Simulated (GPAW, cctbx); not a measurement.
# Structure factors of Hf₂Pt by PBE, LDA and r²SCAN

Hf₂Pt in the cubic space group Fm3̄m, with a = 6.463 Å. The same cell was run with PBE, LDA and r²SCAN in GPAW, and the bars show how far three structure factors of the conventional cell lie from those by PBE. The cell and the atoms were relaxed with PBE first. Core electrons are frozen as in free atoms, for r²SCAN as in those by PBE.

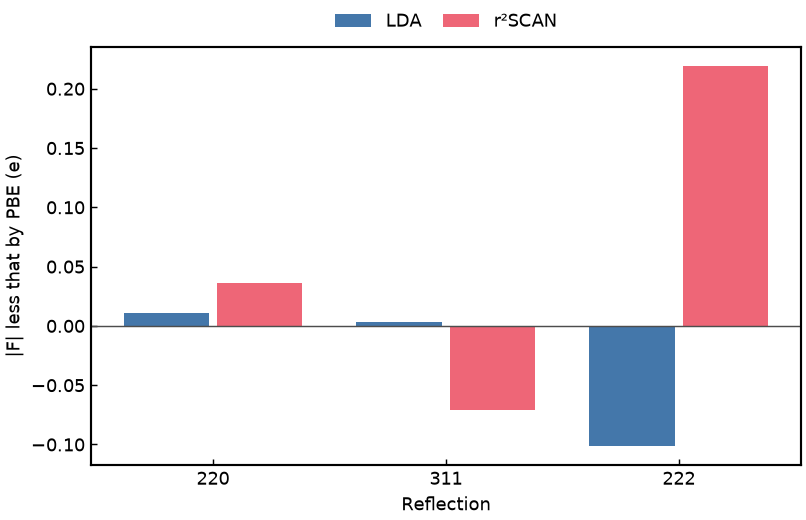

| functional | F(220) (e) | F(311) (e) | F(222) (e) |
| --- | --- | --- | --- |
| PBE | 732.947 | 245.626 | 206.202 |
| LDA | 732.958 | 245.629 | 206.101 |
| r²SCAN | 732.983 | 245.555 | 206.421 |

The largest difference is 0.219 e, by r²SCAN on 222. For comparison, bonding itself changes |F| of 222 by 0.928 e with PBE, so the choice of functional is a small correction to it. Whether Hf₂Pt takes this structure at room conditions isn't tested here.

Values given without a source come from calculations.

What the underlying runs cost (Hf2Pt), on shared hosts:

| program | run | level | atoms | k-mesh | cutoff | hardware | runs | wall time |
| --- | --- | --- | --- | --- | --- | --- | --- | --- |
| GPAW | SCF and density | PBE | 3 | 6×6×6 | 450 eV | 4 MPI ranks of Intel Xeon Platinum 8488C (Sapphire Rapids) | 1 | 11 s |
| cctbx | structure factors | – | – | – | – | 1 thread of Intel Xeon Platinum 8488C (Sapphire Rapids) | 3 | 0.24 to 0.26 s each |
| GPAW | SCF and density | LDA | 3 | 6×6×6 | 450 eV | 4 MPI ranks of Intel Xeon Platinum 8488C (Sapphire Rapids) | 1 | 9.6 s |
| GPAW | SCF and density | r2SCAN | 3 | 6×6×6 | 450 eV | 4 MPI ranks of Intel Xeon Platinum 8488C (Sapphire Rapids) | 1 | 16 s |

Each time is that of one step. Some steps read the files of earlier runs, which need not all be listed here.
